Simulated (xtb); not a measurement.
# GFN1-xTB run of CH2BNO (SMILES OC1=NB1)

Aim: the solvation energy at fixed shape (GBSA, ch2cl2) of CH2BNO at GFN1-xTB, from 2 runs. 

The calculation is run with xtb 6.7.1.

1 further run of the same task is left out (set aside as unsound or not needed).

**1. The structure to begin with**

CH2BNO has 6 atoms, charge 0, and is taken as a singlet. As SMILES, `OC1=NB1`. Geometry: relaxed at GFN2-xTB. This is one conformer, not always the lowest.

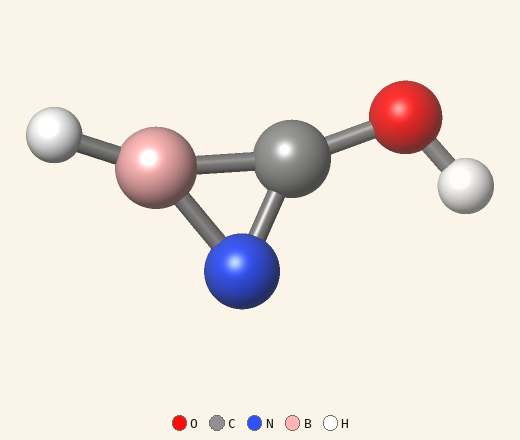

The structure, seen from a chosen angle (oxygen red, carbon grey, nitrogen blue, boron pink, hydrogen white).

**2. The energy at GFN1-xTB**

The input, geom.xyz:

```xyz
6

O      0.719820     0.553290    -1.294340
C      0.144530     0.133830    -0.205110
N     -0.626760    -0.892330     0.088670
B     -0.317100    -0.004730     1.172530
H      0.523980    -0.033390    -2.046260
H     -0.444460     0.243330     2.284520
```

Run with:

```console
$ xtb --sp --uhf 0 --gfn 1 -P 1 -- geom.xyz > run.log
```

Log:

```text
* xtb version 6.7.1
[...]
          :  # basis functions                  20          :
[...]
          :  # electrons                        20          :
[...]
          :  Hamiltonian                  GFN1-xTB          :
[...]
          :  net charge                          0          :
          :  unpaired electrons                  0          :
[...]
   *** convergence criteria satisfied after 11 iterations ***
[...]
         ::                     SUMMARY                     ::
         :::::::::::::::::::::::::::::::::::::::::::::::::::::
         :: total energy             -12.410516349583 Eh    ::
         :: gradient norm              0.028051134437 Eh/a0 ::
         :: HOMO-LUMO gap              3.720481084076 eV    ::
         ::.................................................::
         :: SCC energy               -12.540701903573 Eh    ::
         :: -> electrostatic           0.051711868549 Eh    ::
         :: repulsion energy           0.131410321996 Eh    ::
         :: dispersion energy         -0.001224768006 Eh    ::
         :: halogen bond corr.         0.000000000000 Eh    ::
         :: add. restraining           0.000000000000 Eh    ::
         :: total charge               0.000000000000 e     ::
         :::::::::::::::::::::::::::::::::::::::::::::::::::::
[...]
        10        2.0000           -0.4000457             -10.8858 (HOMO)
        11                         -0.2633206              -7.1653 (LUMO)
[...]
     #   Z sym  total        # sym  WBO       # sym  WBO       # sym  WBO
 ---------------------------------------------------------------------------
     1   8 O    2.137 --     2 C    1.145     5 H    0.838     3 N    0.113
     2   6 C    3.773 --     3 N    1.500     1 O    1.145     4 B    1.114
     3   7 N    2.894 --     2 C    1.500     4 B    1.247     1 O    0.113
     4   5 B    3.389 --     3 N    1.247     2 C    1.114     6 H    0.966
     5   1 H    0.878 --     1 O    0.838
     6   1 H    0.999 --     4 B    0.966
 ---------------------------------------------------------------------------
[...]
          | TOTAL ENERGY              -12.410516349583 Eh   |
          | GRADIENT NORM               0.028051134437 Eh/α |
          | HOMO-LUMO GAP               3.720481084076 eV   |
           -------------------------------------------------
[...]
```

Standard error:

```text
normal termination of xtb
```

Wall time 0.035 s (1 thread of Intel Xeon Platinum 8488C (Sapphire Rapids), shared host).

**3. The energy at GFN1-xTB (GBSA ch2cl2)**

The input, .CHRG:

```
0
```

The input, .UHF:

```
0
```

The input, mol.xyz:

```xyz
6
CH2BNO
O      0.719820     0.553290    -1.294340
C      0.144530     0.133830    -0.205110
N     -0.626760    -0.892330     0.088670
B     -0.317100    -0.004730     1.172530
H      0.523980    -0.033390    -2.046260
H     -0.444460     0.243330     2.284520
```

Run with:

```console
$ xtb mol.xyz --gfn1 --gbsa ch2cl2 --scc | tee xtb.out
```

Log:

```text
* xtb version 6.7.1
[...]
[WARNING] Please study the warnings concerning your input carefully
-1- prog_main_parseArguments: The use of '--gfn1' is discouraged, please use '--gfn 1' next time
########################################################################
[...]
      * Solvation model:               GBSA
        Solvent                        ch2cl2
[...]
        Solvent mass                       8.4930E+01 g/mol
[...]
          :  # basis functions                  20          :
[...]
          :  # electrons                        20          :
[...]
          :  Hamiltonian                  GFN1-xTB          :
[...]
          :  net charge                          0          :
          :  unpaired electrons                  0          :
[...]
   *** convergence criteria satisfied after 10 iterations ***
[...]
         ::                     SUMMARY                     ::
         :::::::::::::::::::::::::::::::::::::::::::::::::::::
         :: total energy             -12.418778638286 Eh    ::
         :: total w/o Gsasa/hb       -12.417341586432 Eh    ::
         :: gradient norm              0.025841753175 Eh/a0 ::
         :: HOMO-LUMO gap              3.719048693859 eV    ::
         ::.................................................::
         :: SCC energy               -12.548964192276 Eh    ::
         :: -> electrostatic           0.055934351885 Eh    ::
         :: -> Gsolv                  -0.008674018110 Eh    ::
         ::    -> Gelec               -0.007236966255 Eh    ::
         ::    -> Gsasa               -0.004982928485 Eh    ::
         ::    -> Ghb                  0.000000000000 Eh    ::
         ::    -> Gshift               0.003545876630 Eh    ::
         :: repulsion energy           0.131410321996 Eh    ::
         :: dispersion energy         -0.001224768006 Eh    ::
         :: halogen bond corr.         0.000000000000 Eh    ::
[...]
        10        2.0000           -0.4062629             -11.0550 (HOMO)
        11                         -0.2695904              -7.3359 (LUMO)
[...]
     #   Z sym  total        # sym  WBO       # sym  WBO       # sym  WBO
 ---------------------------------------------------------------------------
     1   8 O    2.135 --     2 C    1.156     5 H    0.822     3 N    0.115
     2   6 C    3.771 --     3 N    1.496     1 O    1.156     4 B    1.107
     3   7 N    2.886 --     2 C    1.496     4 B    1.243     1 O    0.115
     4   5 B    3.378 --     3 N    1.243     2 C    1.107     6 H    0.967
     5   1 H    0.859 --     1 O    0.822
     6   1 H    0.999 --     4 B    0.967
 ---------------------------------------------------------------------------
[...]
          | TOTAL ENERGY              -12.418778638286 Eh   |
          | GRADIENT NORM               0.025841753175 Eh/α |
          | HOMO-LUMO GAP               3.719048693859 eV   |
           -------------------------------------------------
[...]
```

Standard error:

```text
normal termination of xtb
```

It took 0.035 s on 1 thread of Intel Xeon Platinum 8488C (Sapphire Rapids), shared host.

**4. Summary of results**

Level: GFN1-xTB.

| quantity | value |
| --- | --- |
| gas phase: total energy | -12.41052 Eh |
| gas phase: dipole moment | 1.42 D |
| gas phase: HOMO energy | -10.89 eV |
| gas phase: LUMO energy | -7.17 eV |
| gas phase: HOMO–LUMO gap | 3.72 eV |
| gas phase: dispersion energy | -3.22 kJ/mol |
| GBSA, ch2cl2: total energy | -12.41878 Eh |
| GBSA, ch2cl2: dipole moment | 1.55 D |
| GBSA, ch2cl2: HOMO energy | -11.05 eV |
| GBSA, ch2cl2: LUMO energy | -7.34 eV |
| GBSA, ch2cl2: HOMO–LUMO gap | 3.72 eV |
| GBSA, ch2cl2: dispersion energy | -3.22 kJ/mol |
| GBSA, ch2cl2: solvent term in the energy | -22.8 kJ/mol |
| energy change from gas to solvent at fixed shape | -0.225 eV |

In words: The solvent model (GBSA, ch2cl2) lowers the energy by 0.22 eV (−5.2 kcal/mol) at the same shape.
